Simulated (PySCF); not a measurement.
**C6H8 (SMILES C=C1CCC1=C) at 5 levels**

Aim: a comparison of 5 runs (HF/cc-pVDZ, HF/def2-SVP, TPSSh/STO-3G, PBE0/cc-pVDZ, PBE0/def2-SVP) of C6H8. 

The results are computed with PySCF 2.14.0.

## 1. The structure to begin with

C6H8: 14 atoms, total charge 0, spin state singlet. SMILES: `C=C1CCC1=C`. The shape is that of a GFN2-xTB optimisation.

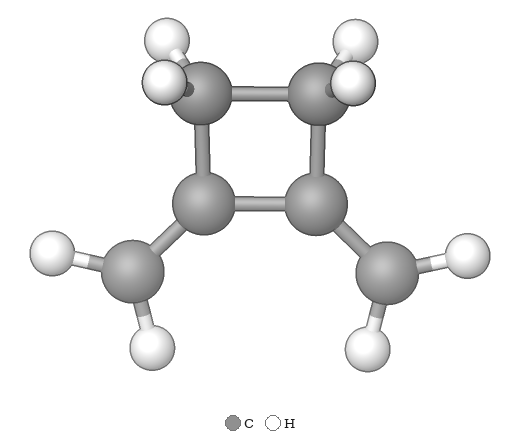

Viewed from a chosen angle; carbon grey, hydrogen white.

## 2. Energy and gradient at HF/cc-pVDZ (run 1)

calc.py

```python
# C=C1CCC1=C
from pyscf import gto

mol = gto.Mole()
mol.atom = [
    ('C', (-0.924690, -0.911200, 1.582970)),
    ('C', (-0.153060, -0.449090, 0.612630)),
    ('C', (1.263710, -0.737950, 0.176530)),
    ('C', (1.085500, 0.303650, -0.949790)),
    ('C', (-0.322630, 0.536840, -0.455940)),
    ('C', (-1.310570, 1.325640, -0.846090)),
    ('H', (-0.575840, -1.661030, 2.273400)),
    ('H', (-1.932960, -0.558350, 1.718140)),
    ('H', (2.022200, -0.487460, 0.916600)),
    ('H', (1.429260, -1.758690, -0.165390)),
    ('H', (1.736950, 1.173140, -0.876470)),
    ('H', (1.147040, -0.098290, -1.960110)),
    ('H', (-2.260540, 1.332560, -0.338890)),
    ('H', (-1.204370, 1.990220, -1.687580)),
]
mol.basis = 'cc-pvdz'
mol.verbose = 4
mol.max_memory = 1860
mol.charge = 0
mol.build()

myscf = mol.RHF()
myscf.conv_tol = 1e-10
myscf.kernel()
if not myscf.converged:
    myscf = myscf.newton().run(myscf.mo_coeff, myscf.mo_occ)

e_final = myscf.e_tot
print('E = %.10f Eh' % e_final)
grad = myscf.nuc_grad_method().kernel()
dip = myscf.dip_moment()
pop, q = myscf.mulliken_pop()
```

Command:

```console
$ OMP_NUM_THREADS=1 python calc.py
```

Log:

```text
PySCF version 2.14.0

[... 68 lines left out ...]
converged SCF energy = -231.808775545133
[... 12 lines left out ...]
Dipole moment(X, Y, Z, Debye):  0.43181, -0.08217, -0.14390
[... 100 lines left out ...]
pop of  9 H 1s            0.76084
pop of  9 H 2s            0.16152
pop of  9 H 2px           0.00497
pop of  9 H 2py           0.01962
pop of  9 H 2pz           0.00612
pop of  10 H 1s           0.76094
pop of  10 H 2s           0.16142
pop of  10 H 2px          0.01051
pop of  10 H 2py          0.01551
pop of  10 H 2pz          0.00469
pop of  11 H 1s           0.76088
pop of  11 H 2s           0.16154
pop of  11 H 2px          0.00458
pop of  11 H 2py          0.00686
pop of  11 H 2pz          0.01926
pop of  12 H 1s           0.75804
pop of  12 H 2s           0.17060
pop of  12 H 2px          0.01881
pop of  12 H 2py          0.00527
pop of  12 H 2pz          0.00913
pop of  13 H 1s           0.75763
pop of  13 H 2s           0.17264
pop of  13 H 2px          0.00483
pop of  13 H 2py          0.01217
pop of  13 H 2pz          0.01624
 ** Mulliken atomic charges  **
charge of    0C =      0.00747
charge of    1C =     -0.22344
charge of    2C =      0.04761
charge of    3C =      0.04768
charge of    4C =     -0.22327
charge of    5C =      0.00715
charge of    6H =      0.03642
charge of    7H =      0.03812
charge of    8H =      0.04686
charge of    9H =      0.04694
charge of   10H =      0.04693
charge of   11H =      0.04687
charge of   12H =      0.03816
charge of   13H =      0.03649
```

Run time: 25 s. Hardware: 1 thread of Intel Xeon at 2.70GHz, shared host; peak memory 0.35 GiB.

## 3. Energy and forces at HF/def2-SVP (run 2)

geometry.xyz

```xyz
14

C     -0.924690    -0.911200     1.582970
C     -0.153060    -0.449090     0.612630
C      1.263710    -0.737950     0.176530
C      1.085500     0.303650    -0.949790
C     -0.322630     0.536840    -0.455940
C     -1.310570     1.325640    -0.846090
H     -0.575840    -1.661030     2.273400
H     -1.932960    -0.558350     1.718140
H      2.022200    -0.487460     0.916600
H      1.429260    -1.758690    -0.165390
H      1.736950     1.173140    -0.876470
H      1.147040    -0.098290    -1.960110
H     -2.260540     1.332560    -0.338890
H     -1.204370     1.990220    -1.687580
```

run.py

```python
# C=C1CCC1=C
from pyscf import gto, scf

mol = gto.M(
    atom='geometry.xyz',
    basis='def2-svp',
    verbose=4,
    max_memory=1860,
    charge=0,
)

myscf = scf.RHF(mol)
myscf.conv_tol = 1e-10
myscf.kernel()
if not myscf.converged:
    myscf = myscf.newton().run(myscf.mo_coeff, myscf.mo_occ)

energy = myscf.e_tot
print(f'total energy: {energy:.8f} hartree')
grad = myscf.nuc_grad_method().kernel()
dip = myscf.dip_moment()
pop, q = myscf.mulliken_pop()
```

Command:

```console
$ OMP_NUM_THREADS=1 python run.py
```

Log:

```text
PySCF version 2.14.0

[... 68 lines left out ...]
converged SCF energy = -231.623222785222
total energy: -231.62322279 hartree
[... 11 lines left out ...]
Dipole moment(X, Y, Z, Debye):  0.41480, -0.07913, -0.13843
[... 100 lines left out ...]
pop of  9 H 1s            0.75841
pop of  9 H 2s            0.16863
pop of  9 H 2px           0.00372
pop of  9 H 2py           0.01624
pop of  9 H 2pz           0.00473
pop of  10 H 1s           0.75850
pop of  10 H 2s           0.16856
pop of  10 H 2px          0.00852
pop of  10 H 2py          0.01280
pop of  10 H 2pz          0.00338
pop of  11 H 1s           0.75845
pop of  11 H 2s           0.16868
pop of  11 H 2px          0.00346
pop of  11 H 2py          0.00537
pop of  11 H 2pz          0.01586
pop of  12 H 1s           0.75760
pop of  12 H 2s           0.17216
pop of  12 H 2px          0.01565
pop of  12 H 2py          0.00396
pop of  12 H 2pz          0.00738
pop of  13 H 1s           0.75713
pop of  13 H 2s           0.17389
pop of  13 H 2px          0.00361
pop of  13 H 2py          0.00990
pop of  13 H 2pz          0.01346
 ** Mulliken atomic charges  **
charge of    0C =     -0.06624
charge of    1C =     -0.17626
charge of    2C =      0.06097
charge of    3C =      0.06095
charge of    4C =     -0.17620
charge of    5C =     -0.06647
charge of    6H =      0.04194
charge of    7H =      0.04321
charge of    8H =      0.04814
charge of    9H =      0.04827
charge of   10H =      0.04824
charge of   11H =      0.04818
charge of   12H =      0.04325
charge of   13H =      0.04202
```

Wall time 21 s (1 thread of Intel Xeon at 2.70GHz, shared host); peak memory 0.34 GiB.

Run 3 isn't shown in full; the table further down has it.

## 4. Energy and forces at PBE0/cc-pVDZ (run 4)

input.py

```python
# C=C1CCC1=C
import pyscf.grad
from pyscf import gto, dft

mol = gto.M(
    atom='''
C       -0.924690      -0.911200       1.582970
C       -0.153060      -0.449090       0.612630
C        1.263710      -0.737950       0.176530
C        1.085500       0.303650      -0.949790
C       -0.322630       0.536840      -0.455940
C       -1.310570       1.325640      -0.846090
H       -0.575840      -1.661030       2.273400
H       -1.932960      -0.558350       1.718140
H        2.022200      -0.487460       0.916600
H        1.429260      -1.758690      -0.165390
H        1.736950       1.173140      -0.876470
H        1.147040      -0.098290      -1.960110
H       -2.260540       1.332560      -0.338890
H       -1.204370       1.990220      -1.687580
''',
    verbose=4,
    max_memory=1860,
    charge=0,
    basis='cc-pvdz',
)

mf = dft.RKS(mol, xc='pbe0')
mf.conv_tol = 1e-10
mf.grids.level = 5
mf.kernel()
if not mf.converged:
    mf = mf.newton().run(mf.mo_coeff, mf.mo_occ)

e_tot = mf.e_tot
print('E = %.10f Eh' % e_tot)
grad = mf.Gradients().kernel()
mf.analyze()
```

Command:

```console
$ OMP_NUM_THREADS=1 python input.py
```

Log:

```text
PySCF version 2.14.0

[... 107 lines left out ...]
MO #4   energy= -10.2309088796217  occ= 2
[... 11 lines left out ...]
MO #16  energy= -0.428007670096023 occ= 2
[... 11 lines left out ...]
MO #28  energy= 0.128416673379194  occ= 0
[... 11 lines left out ...]
MO #40  energy= 0.437031772775524  occ= 0
[... 11 lines left out ...]
MO #52  energy= 0.658883256853972  occ= 0
[... 11 lines left out ...]
MO #64  energy= 0.9059400479885    occ= 0
[... 11 lines left out ...]
MO #76  energy= 1.32495337780851   occ= 0
[... 11 lines left out ...]
MO #88  energy= 1.64940880140302   occ= 0
[... 11 lines left out ...]
MO #100 energy= 1.87659238018352   occ= 0
[... 11 lines left out ...]
MO #112 energy= 2.34683199304169   occ= 0
[... 11 lines left out ...]
MO #124 energy= 3.11148187630772   occ= 0
[... 102 lines left out ...]
pop of  9 H 2s            0.00816
pop of  9 H 2px           0.00013
pop of  9 H 2py           0.00118
pop of  9 H 2pz           0.00020
pop of  10 H 1s           0.88204
pop of  10 H 2s           0.00816
pop of  10 H 2px          0.00051
pop of  10 H 2py          0.00090
pop of  10 H 2pz          0.00010
pop of  11 H 1s           0.88213
pop of  11 H 2s           0.00816
pop of  11 H 2px          0.00011
pop of  11 H 2py          0.00025
pop of  11 H 2pz          0.00115
pop of  12 H 1s           0.87606
pop of  12 H 2s           0.00914
pop of  12 H 2px          0.00118
pop of  12 H 2py          0.00021
pop of  12 H 2pz          0.00051
pop of  13 H 1s           0.87592
pop of  13 H 2s           0.00924
pop of  13 H 2px          0.00010
pop of  13 H 2py          0.00075
pop of  13 H 2pz          0.00105
 ** Mulliken atomic charges  **
charge of    0C =     -0.25723
charge of    1C =      0.01684
charge of    2C =     -0.20197
charge of    3C =     -0.20198
charge of    4C =      0.01683
charge of    5C =     -0.25718
charge of    6H =      0.11297
charge of    7H =      0.11295
charge of    8H =      0.10824
charge of    9H =      0.10822
charge of   10H =      0.10827
charge of   11H =      0.10819
charge of   12H =      0.11291
charge of   13H =      0.11294
Dipole moment(X, Y, Z, Debye):  0.44933, -0.08528, -0.14962
```

It took 77 s on 1 thread of Intel Xeon at 2.70GHz, shared host; peak memory 1.3 GiB.

## 5. Energy and gradient at PBE0/def2-SVP (run 5)

job.py

```python
from pyscf import gto, dft

mol = gto.Mole()
mol.atom = '''
C     -1.747411    -1.721918     2.991380
C     -0.289241    -0.848657     1.157703
C      2.388066    -1.394523     0.333593
C      2.051298     0.573815    -1.794843
C     -0.609682     1.014481    -0.861602
C     -2.476618     2.505097    -1.598878
H     -1.088180    -3.138892     4.296103
H     -3.652765    -1.055129     3.246814
H      3.821404    -0.921166     1.732123
H      2.700910    -3.323442    -0.312542
H      3.282360     2.216913    -1.656288
H      2.167591    -0.185741    -3.704071
H     -4.271801     2.518173    -0.640409
H     -2.275929     3.760971    -3.189064
'''
mol.verbose = 4
mol.charge = 0
mol.unit = 'bohr'
mol.basis = 'def2-svp'
mol.max_memory = 1860
mol.build()

myscf = dft.RKS(mol)
myscf.xc = 'pbe0'
myscf.conv_tol = 1e-10
myscf.grids.level = 5
myscf.kernel()
if not myscf.converged:
    myscf = myscf.newton().run(myscf.mo_coeff, myscf.mo_occ)

e_tot = myscf.e_tot
print('Final energy', e_tot)
grad = myscf.nuc_grad_method().kernel()
dip = myscf.dip_moment()
pop, q = myscf.mulliken_pop()
```

Command:

```console
$ OMP_NUM_THREADS=1 python job.py
```

Log:

```text
PySCF version 2.14.0

[... 79 lines left out ...]
converged SCF energy = -232.92701991216
Final energy -232.92701991215964
[... 12 lines left out ...]
Dipole moment(X, Y, Z, Debye):  0.43717, -0.08299, -0.14570
[... 100 lines left out ...]
pop of  9 H 1s            0.74533
pop of  9 H 2s            0.18322
pop of  9 H 2px           0.00464
pop of  9 H 2py           0.01346
pop of  9 H 2pz           0.00533
pop of  10 H 1s           0.74542
pop of  10 H 2s           0.18315
pop of  10 H 2px          0.00805
pop of  10 H 2py          0.01099
pop of  10 H 2pz          0.00439
pop of  11 H 1s           0.74538
pop of  11 H 2s           0.18329
pop of  11 H 2px          0.00443
pop of  11 H 2py          0.00578
pop of  11 H 2pz          0.01321
pop of  12 H 1s           0.74719
pop of  12 H 2s           0.19270
pop of  12 H 2px          0.01320
pop of  12 H 2py          0.00492
pop of  12 H 2pz          0.00730
pop of  13 H 1s           0.74669
pop of  13 H 2s           0.19447
pop of  13 H 2px          0.00459
pop of  13 H 2py          0.00917
pop of  13 H 2pz          0.01164
 ** Mulliken atomic charges  **
charge of    0C =     -0.08734
charge of    1C =     -0.11911
charge of    2C =      0.04258
charge of    3C =      0.04256
charge of    4C =     -0.11911
charge of    5C =     -0.08754
charge of    6H =      0.03337
charge of    7H =      0.03465
charge of    8H =      0.04787
charge of    9H =      0.04803
charge of   10H =      0.04800
charge of   11H =      0.04792
charge of   12H =      0.03469
charge of   13H =      0.03344
```

Wall time 73 s (1 thread of Intel Xeon at 2.70GHz, shared host); peak memory 1.3 GiB.

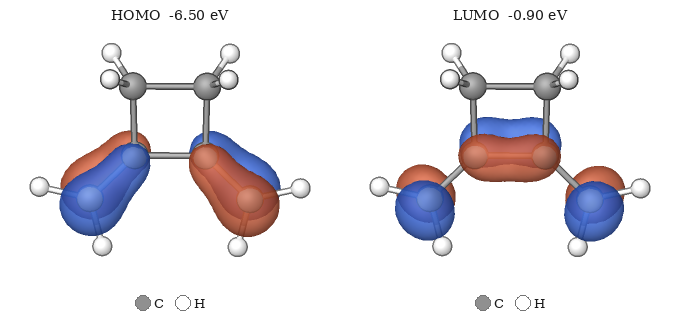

Frontier orbitals of this run, surfaces at ±0.2 Å^-3/2.

## 6. The series

| run | level | integration grid | energy (Eh) | dipole moment (D) | HOMO energy (eV) | LUMO energy (eV) | wall time |
| --- | --- | --- | --- | --- | --- | --- | --- |
| 1 | HF/cc-pVDZ | – | -231.808776 | 0.46 | -8.58 | 2.89 | 25 s |
| 2 | HF/def2-SVP | – | -231.623223 | 0.44 | -8.65 | 2.82 | 21 s |
| 3 | TPSSh/STO-3G | 5 | -230.621719 | 0.35 | -4.25 | 1.42 | 31 s |
| 4 | PBE0/cc-pVDZ | 5 | -233.106638 | 0.48 | -6.43 | -0.85 | 77 s |
| 5 | PBE0/def2-SVP | 5 | -232.927020 | 0.47 | -6.50 | -0.90 | 73 s |

## 7. What came out

```
                       quantity          value
            run 5: total energy  -232.92702 Eh
           run 5: dipole moment         0.47 D
             run 5: HOMO energy       -6.50 eV
             run 5: LUMO energy       -0.90 eV
           run 5: HOMO–LUMO gap        5.59 eV
run 5: largest force on an atom     0.637 eV/Å
```

**Reading.** The dipole moment (its size) runs from 0.35 D (TPSSh/STO-3G) to 0.48 D (PBE0/cc-pVDZ). The two ends differ in method and basis. The HOMO–LUMO gap runs from 5.58 eV (PBE0/cc-pVDZ) to 11.48 eV (HF/def2-SVP). Totals of different functionals can't be ranked against each other. In run 3 the basis is minimal, so the values are rough. All runs together took 3.8 min, the longest 77 s.
